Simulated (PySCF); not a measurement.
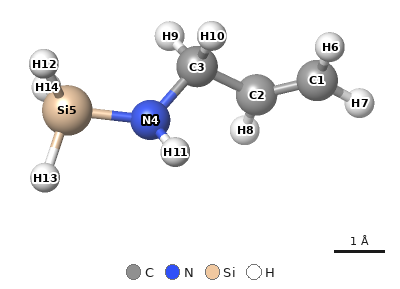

This is the input geometry for a relaxation of C₃H₉NSi. A ball-and-stick model, seen at a tilt.

The start comes from GFN2-xTB. Its atoms were then displaced at random by about 0.01 Å.

Computed with PBE0-D3(BJ)/def2-SVP geometry optimisation, gas phase (PySCF 2.14.0, density-fitted response routines).

```xyz
14

C    -2.6347    0.0754    0.2105
C    -1.5224    0.4227   -0.3775
C    -0.3171   -0.4446   -0.4163
N     0.8906    0.2894    0.0666
Si    2.4605   -0.0175   -0.4646
H    -2.7932   -0.8480    0.6887
H    -3.4956    0.7599    0.2119
H    -1.3769    1.3946   -0.8589
H    -0.0914   -0.7342   -1.4210
H    -0.4766   -1.3598    0.1866
H     0.7006    0.6365    1.0125
H     3.0110   -1.3346   -0.0987
H     3.2203    1.0459    0.1842
H     2.4177    0.0992   -1.9069
```

Question: Predict the outcome.

Answer: Over 8 geometry steps the energy falls by 0.268 eV. H12 moves most after the best rigid fit: 0.11 Å. By element the largest moves are H 0.11 Å, N 0.10 Å, C 0.06 Å, Si 0.03 Å. Near-neighbour distances that change, for instance: Si5–H14 1.448 → 1.496 Å, C3–N4 1.493 → 1.446 Å, N4–Si5 1.686 → 1.730 Å, C1–H6 1.052 → 1.095 Å. Bond angles that change, for instance: N4–Si5–H13 102.2° → 107.6°, C3–N4–H11 108.4° → 113.3°, C2–C1–H6 124.5° → 121.3°. Cost: 34 s on 1 thread of Arm Neoverse V2, on a shared host.

The structure at the end:

```xyz
14

C    -2.6793    0.1154    0.2133
C    -1.5251    0.4229   -0.3790
C    -0.3142   -0.4596   -0.3999
N     0.8488    0.2209    0.1255
Si    2.4681    0.0056   -0.4451
H    -2.8153   -0.8393    0.7330
H    -3.5327    0.7983    0.1975
H    -1.4045    1.3907   -0.8813
H    -0.0981   -0.7409   -1.4474
H    -0.5417   -1.4071    0.1291
H     0.7090    0.5930    1.0586
H     3.1201   -1.3019   -0.0904
H     3.3015    1.0973    0.1419
H     2.4562    0.0897   -1.9387
```

After the run, drawn alike:

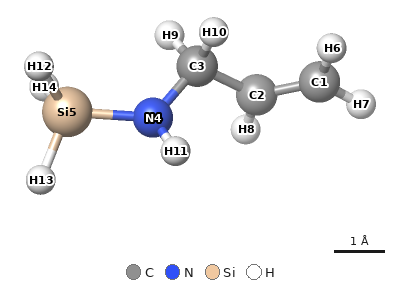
